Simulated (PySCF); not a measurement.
## Run report: SiN₂Cl₂, NMR shielding calculation

- system: SiN₂Cl₂, SMILES Cl[Si]Cl.N#N
- method: GIAO PBE0/pcSseg-2 NMR shielding, non-relativistic, gas phase (PySCF 2.14.0)

The geometry comes from this level: PBE0-D3(BJ)/def2-SVPD. Figures and captions count atoms from 1; the log counts them from 0 in places.

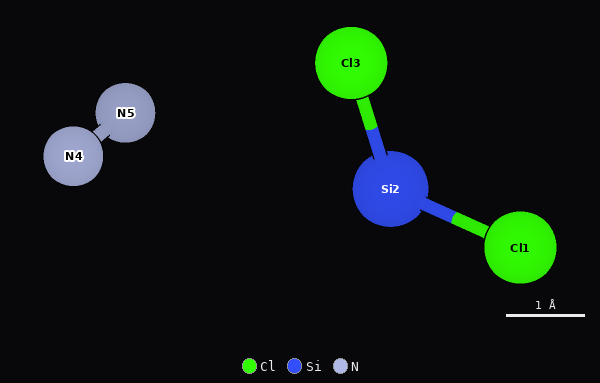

Figure 1. The structure (ball-and-stick view, seen at a tilt; atoms are numbered from 1 in the order of the input). Bond lengths as drawn: Cl–Si 2.10 to 2.11 Å and N–N 1.10 Å.

**Input**
```
{"job": {"kind": "nmr", "xc": "PBE0", "basis": "pcSseg-2"}, "charge": 0, "multiplicity": 1, "parts": [{"atoms": "0-2", "charge": 0, "multiplicity": 1}, {"atoms": "3-4", "charge": 0, "multiplicity": 1}]}
Cl    -0.179419    -1.694171     0.847798
Si    -0.402057    -0.321653    -0.731363
Cl     0.599261     1.351493     0.061937
N     -2.268758     2.961723    -2.420556
N     -1.390805     2.520179    -2.910380
```

The first line tells a small driver script what to run in PySCF; the rest is the geometry in Å.

Machine: 1 CPU thread, shared host.

Launch command:
```bash
OMP_NUM_THREADS=1 python <driver script> task.json out
```

**The program's output**
```
coarse grid: 7000 points
cycle   1  E = -1318.9742183780  dE =  2.598e-01  |g| = 3.925e-01  |ddm| = 1.973e+00
cycle   2  E = -1318.9209427494  dE =  5.328e-02  |g| = 6.008e-01  |ddm| = 9.833e-01
cycle   3  E = -1319.0207136546  dE = -9.977e-02  |g| = 3.950e-02  |ddm| = 5.578e-01
cycle   4  E = -1319.0208114013  dE = -9.775e-05  |g| = 2.824e-02  |ddm| = 4.000e-02
cycle   5  E = -1319.0209167141  dE = -1.053e-04  |g| = 1.654e-02  |ddm| = 1.849e-02
cycle   6  E = -1319.0209674594  dE = -5.075e-05  |g| = 2.487e-03  |ddm| = 8.065e-03
cycle   7  E = -1319.0209686788  dE = -1.219e-06  |g| = 3.953e-04  |ddm| = 1.763e-03
final grid: 57408 points
cycle   8  E = -1319.0362132471  dE = -3.849e-05  |g| = 5.922e-03  |ddm| = 1.453e-02
cycle   9  E = -1319.0362140035  dE = -7.565e-07  |g| = 3.846e-03  |ddm| = 6.268e-03
cycle  10  E = -1319.0362161158  dE = -2.112e-06  |g| = 1.020e-03  |ddm| = 3.766e-03
cycle  11  E = -1319.0362163887  dE = -2.729e-07  |g| = 2.569e-04  |ddm| = 1.055e-03
cycle  12  E = -1319.0362163977  dE = -8.965e-09  |g| = 1.473e-04  |ddm| = 1.757e-04
cycle  13  E = -1319.0362164017  dE = -4.058e-09  |g| = 2.165e-05  |ddm| = 7.415e-05
cycle  14  E = -1319.0362164018  dE = -9.186e-11  |g| = 5.049e-06  |ddm| = 1.497e-05
converged SCF energy = -1319.0362164018

GIAO shielding tensors (ppm)
atom      isotropic    diamagn.    paramagn.     s11        s22        s33       span
  0 Cl     412.180    1149.154    -736.973   -213.592    681.021    769.112    982.704
  1 Si      61.772     874.414    -812.642   -320.972    223.762    282.527    603.498
  2 Cl     409.094    1150.289    -741.195   -215.377    683.822    758.837    974.215
  3 N      -95.946     324.124    -420.070   -313.284   -310.519    335.966    649.250
  4 N      -96.031     325.628    -421.660   -315.396   -311.109    338.411    653.807

== part 1 alone, relaxed ==
coarse grid: 4872 points
cycle   1  E = -1209.5355015655  dE =  1.279e-01  |g| = 3.798e-01  |ddm| = 1.567e+00
cycle   2  E = -1209.4814104812  dE =  5.409e-02  |g| = 5.964e-01  |ddm| = 9.745e-01
cycle   3  E = -1209.5801294976  dE = -9.872e-02  |g| = 3.003e-02  |ddm| = 5.463e-01
cycle   4  E = -1209.5802275641  dE = -9.807e-05  |g| = 1.098e-02  |ddm| = 2.480e-02
cycle   5  E = -1209.5802549156  dE = -2.735e-05  |g| = 2.825e-03  |ddm| = 1.138e-02
cycle   6  E = -1209.5802564192  dE = -1.504e-06  |g| = 5.843e-04  |ddm| = 2.175e-03
final grid: 35424 points
cycle   7  E = -1209.5918095749  dE = -2.859e-05  |g| = 5.516e-03  |ddm| = 1.077e-02
cycle   8  E = -1209.5918093752  dE =  1.997e-07  |g| = 3.768e-03  |ddm| = 5.233e-03
cycle   9  E = -1209.5918114009  dE = -2.026e-06  |g| = 1.083e-03  |ddm| = 3.754e-03
cycle  10  E = -1209.5918117292  dE = -3.283e-07  |g| = 1.371e-04  |ddm| = 1.126e-03
cycle  11  E = -1209.5918117333  dE = -4.030e-09  |g| = 2.033e-05  |ddm| = 1.266e-04
cycle  12  E = -1209.5918117334  dE = -7.572e-11  |g| = 4.613e-06  |ddm| = 1.510e-05
converged SCF energy = -1209.5918117334

GIAO shielding tensors (ppm)
atom      isotropic    diamagn.    paramagn.     s11        s22        s33       span
  0 Cl     410.230    1148.247    -738.017   -216.398    676.109    770.979    987.377
  1 Si      61.442     872.341    -810.899   -321.930    224.032    282.224    604.154
  2 Cl     410.222    1148.235    -738.013   -216.427    676.087    771.006    987.434

== part 2 alone, relaxed ==
coarse grid: 2128 points
cycle   1  E = -109.4387484478  dE =  1.286e-01  |g| = 9.589e-02  |ddm| = 1.182e+00
cycle   2  E = -109.4401349837  dE = -1.387e-03  |g| = 4.609e-02  |ddm| = 1.055e-01
cycle   3  E = -109.4405421479  dE = -4.072e-04  |g| = 8.182e-03  |ddm| = 5.347e-02
cycle   4  E = -109.4405554525  dE = -1.330e-05  |g| = 5.019e-04  |ddm| = 6.749e-03
cycle   5  E = -109.4405554917  dE = -3.914e-08  |g| = 8.622e-05  |ddm| = 7.318e-04
final grid: 21984 points
cycle   6  E = -109.4443765737  dE = -9.615e-06  |g| = 2.351e-03  |ddm| = 1.048e-02
cycle   7  E = -109.4443772387  dE = -6.649e-07  |g| = 1.568e-03  |ddm| = 3.631e-03
cycle   8  E = -109.4443777384  dE = -4.998e-07  |g| = 2.052e-05  |ddm| = 1.579e-03
cycle   9  E = -109.4443777385  dE = -6.426e-11  |g| = 5.837e-06  |ddm| = 3.308e-05
converged SCF energy = -109.4443777385

GIAO shielding tensors (ppm)
atom      isotropic    diamagn.    paramagn.     s11        s22        s33       span
  0 N      -93.817     325.007    -418.824   -310.550   -310.550    339.648    650.198
  1 N      -93.817     325.007    -418.824   -310.550   -310.550    339.648    650.198
```

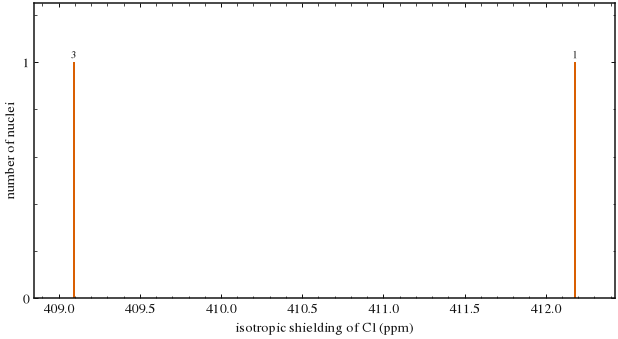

Figure 2. Isotropic shieldings of the chlorine nuclei in this fixed geometry, labelled by atom number; shielding grows to the right, so chemical shift grows to the left. The least shielded is Cl3 (409.1 ppm), the most shielded Cl1 (412.2 ppm).

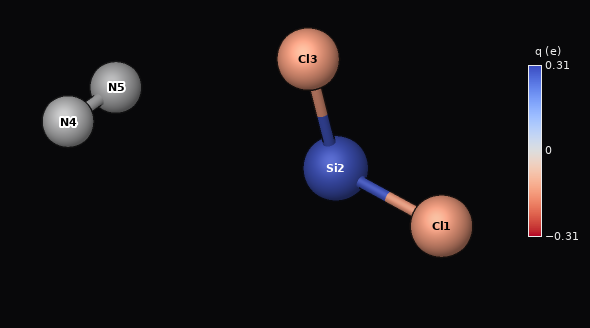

Figure 3. Hirshfeld charges, as the colour of each atom (ball-and-stick view, seen at a tilt; atoms are numbered from 1 in the order of the input). By element: Cl −0.15, Si +0.29 and N 0.00 e.

**Results in brief**

```json
{"quantity": "outcome", "value": "converged"}
{"quantity": "total energy", "value": "−1319.036216 hartree"}
{"quantity": "HOMO", "value": "−7.96 eV"}
{"quantity": "LUMO", "value": "−3.10 eV"}
{"quantity": "dipole moment", "value": "1.33 D"}
{"quantity": "isotropic shielding, Cl", "value": "409.1 to 412.2 ppm"}
{"quantity": "isotropic shielding, Si", "value": "61.8 ppm"}
{"quantity": "isotropic shielding, N", "value": "−96.0 to −95.9 ppm"}
{"quantity": "wall time", "value": "23 s"}
{"quantity": "peak memory", "value": "0.76 GiB"}
```

Hardware: one thread of Arm Neoverse V2. The machine was shared with other jobs.
